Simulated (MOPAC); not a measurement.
# GaGeH3ClF (SMILES [F][Ga]([Cl])[GeH3]): PM6-D3

What is the vertical ionisation energy of GaGeH3ClF at PM6-D3? 

The results are computed with MOPAC 23.2.5.

7 further runs of the same task are left out: 1 that didn't finish, 6 set aside as unsound or not needed.

## Step 1: The system as given

GaGeH3ClF has 7 atoms, charge 0, and is taken as a singlet. SMILES: `[F][Ga]([Cl])[GeH3]`. Geometry: optimised at PM6-D3.

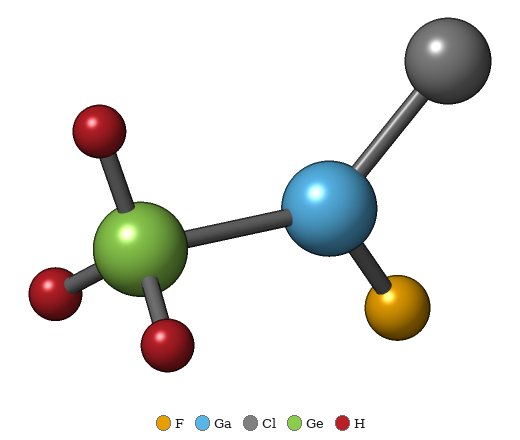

Viewed from a chosen angle; fluorine amber, gallium blue, chlorine grey, germanium green, hydrogen red.

## Step 2: The harmonic vibrations at PM6-D3

The input, mol.mop:

```
FORCE THERMO(200,600,200) PM6-D3 AUX(PRECISION=6) THREADS=1
ClFGaGeH3 charge 0

F 0.100837 1 -2.233443 1 1.446440 1
Ga 0.713436 1 -0.839652 1 0.581411 1
Cl 2.812590 1 -0.980389 1 0.806006 1
Ge -0.705969 1 0.769391 1 -0.550378 1
H 0.208792 1 1.624173 1 -1.423222 1
H -1.385429 1 1.575390 1 0.555277 1
H -1.704307 1 -0.051309 1 -1.364700 1
```

Run with:

```
$ mopac mol.mop
```

mol.out:

```text
MOPAC v23.2.5
PM6-D3 CALCULATION RESULTS
[...]
           Empirical Formula: H3 F Ga Cl Ge  =     7 atoms
      MOLECULAR POINT GROUP   :   C1
[...]
 DIPOLE           X         Y         Z       TOTAL
 POINT-CHG.     4.045    -4.104    -0.008     5.762
 HYBRID        -0.819     0.889    -0.006     1.209
 SUM            3.226    -3.215    -0.014     4.554
          GRADIENT NORM =   0.06407
[...]
         ENERGY IS NOT MEANINGFULL. ZERO POINT ENERGY PRINTED
[...]
 FREQUENCY           -18.31         Ge4 -- H 6         +33.9% (-99.9%)      0.1%
[...]
 FREQUENCY            78.63         Ga2 -- Ge4         +38.4% (297.2%)      0.0%
[...]
 FREQUENCY           809.20         Ge4 -- H 5         +51.0% ( 57.0%)      0.3%
[...]
 FREQUENCY          2255.20         Ge4 -- H 6         +53.4% ( 74.1%)     99.8%
[...]
 FREQUENCY          2259.75         Ge4 -- H 5         +64.3% ( 81.2%)     99.9%
[...]
 FREQUENCY          2348.63         Ge4 -- H 5         +35.7% ( 57.9%)     99.8%
[...]
   TEMP. (K)   PARTITION FUNCTION   H.O.F.    ENTHALPY  HEAT CAPACITY ENTROPY
                                   KCAL/MOL   CAL/MOLE    CAL/K/MOL  CAL/K/MOL
 298.00  VIB.     0.3484D+03                  2820.1768    16.0180    21.0956
         ROT.     0.4480D+06                   888.2803     2.9808    28.8395
         INT.     0.1561D+09                  3708.4571    18.9988    49.9351
         TRA.     0.2730D+28                  1480.4672     4.9680    41.7789
         TOT.                      -92.130    5188.9242    23.9668    91.7141
 200.00  VIB.     0.6656D+02                  1426.6482    12.2055    15.4759
         ROT.     0.2463D+06                   596.1613     2.9808    27.6508
[...]
           FORCE CONSTANT IN CARTESIAN COORDINATES (Millidynes/A)
    ATOM   CHEMICAL       X               Y               Z
   NUMBER   SYMBOL  FORCE CONSTANT  FORCE CONSTANT  FORCE CONSTANT
      1       F        4.787440        0.170152        0.040033
      2      Ga        5.607115        4.487306        0.501015
      3      Cl        0.277712        2.889918        0.034318
      4      Ge        3.851631        3.227410        4.159761
      5       H        2.743140        0.450967        0.359454
      6       H        0.256962        0.664576        2.605672
      7       H        0.663352        1.234167        1.634706
[...]
 * JOB ENDED NORMALLY *
[...]
```

Wall time 0.1 s (1 thread of Intel Xeon 6975P-C (Granite Rapids), shared host).

## Step 3: The doublet cation: a single-point energy at PM6-D3

The input, run.mop:

```
UHF DOUBLET 1SCF DISP CHARGE=1 PM6-D3 THREADS=1 AUX(PRECISION=6)


F      0.100837 1    -2.233443 1     1.446440 1
Ga     0.713436 1    -0.839652 1     0.581411 1
Cl     2.812590 1    -0.980389 1     0.806006 1
Ge    -0.705969 1     0.769391 1    -0.550378 1
H      0.208792 1     1.624173 1    -1.423222 1
H     -1.385429 1     1.575390 1     0.555277 1
H     -1.704307 1    -0.051309 1    -1.364700 1
```

Run with:

```
$ mopac run.mop
```

run.out:

```text
MOPAC v23.2.5
PM6-D3 CALCULATION RESULTS
[...]
           Empirical Formula: H3 F Ga Cl Ge  =     7 atoms
      MOLECULAR POINT GROUP   :   C1
[...]
     SCF FIELD WAS ACHIEVED
[...]
                              SUM =        154.80846 KCAL/MOL = FINAL HEAT OF FORMATION
          TOTAL ENERGY            =       -897.46579 EV
          ELECTRONIC ENERGY       =      -1908.04360 EV
          CORE-CORE REPULSION     =       1010.57781 EV
          COSMO AREA              =        139.89 SQUARE ANGSTROMS
          COSMO VOLUME            =        130.17 CUBIC ANGSTROMS
          IONIZATION POTENTIAL    =         16.259434 EV
          ALPHA SOMO LUMO (EV)    =        -16.259 -6.582
          BETA  SOMO LUMO (EV)    =        -16.383-10.359
          NO. OF ALPHA ELECTRONS  =         12
          NO. OF BETA  ELECTRONS  =         11
          MOLECULAR WEIGHT        =        199.8001         POINT GROUP:  C1
[...]
                             CARTESIAN COORDINATES
   1    F        0.100837000    -2.233443000     1.446440000
   2   Ga        0.713436000    -0.839652000     0.581411000
   3   Cl        2.812590000    -0.980389000     0.806006000
   4   Ge       -0.705969000     0.769391000    -0.550378000
   5    H        0.208792000     1.624173000    -1.423222000
   6    H       -1.385429000     1.575390000     0.555277000
   7    H       -1.704307000    -0.051309000    -1.364700000
           Empirical Formula: H3 F Ga Cl Ge  =     7 atoms
      MOLECULAR POINT GROUP   :   C1
[...]
              NET ATOMIC CHARGES AND DIPOLE CONTRIBUTIONS
  ATOM NO.   TYPE          CHARGE      No. of ELECS.   s-Pop       p-Pop       d-Pop
    1          F          -0.187026        7.1870     1.96908     5.21795
    2         Ga           0.217706        2.7823     1.41163     1.37067
    3         Cl           0.457977        6.5420     1.99261     4.54645     0.00296
    4         Ge           0.168906        3.8311     1.21546     2.61563
    5          H           0.100496        0.8995     0.89950
    6          H           0.119013        0.8810     0.88099
    7          H           0.122928        0.8771     0.87707
 DIPOLE           X         Y         Z       TOTAL
 POINT-CHG.     2.235     3.095    -1.848     4.241
 HYBRID         0.780    -1.208     0.832     1.662
 SUM            3.015     1.886    -1.016     3.699
[...]
                    (S**2)  =    0.754304
[...]
 * JOB ENDED NORMALLY *
[...]
```

Run time: 0.06 s. Hardware: 1 thread of Intel Xeon 6975P-C (Granite Rapids), shared host.

## Step 4: Summary of results

Level: PM6-D3.

```
                                          quantity                 value
                  run 2, PM6-D3: heat of formation        -92.1 kcal/mol
         run 2, PM6-D3: lowest harmonic wavenumber  18i cm⁻¹ (imaginary)
        run 2, PM6-D3: highest harmonic wavenumber             2349 cm⁻¹
                      doublet cation: total energy          -32.98126 Eh
        doublet cation: HOMO energy (over α and β)             -16.26 eV
                 doublet cation: dispersion energy          -5.75 kJ/mol
                 doublet cation: heat of formation        154.8 kcal/mol
                              doublet cation: ⟨S²⟩                 0.754
vertical ionisation energy (to the doublet cation)             10.708 eV
```

The vertical ionisation energy comes to 10.71 eV (1033 kJ/mol). 1 mode is imaginary (lowest 18i cm⁻¹); so small a value may be numerical noise or a very soft motion.
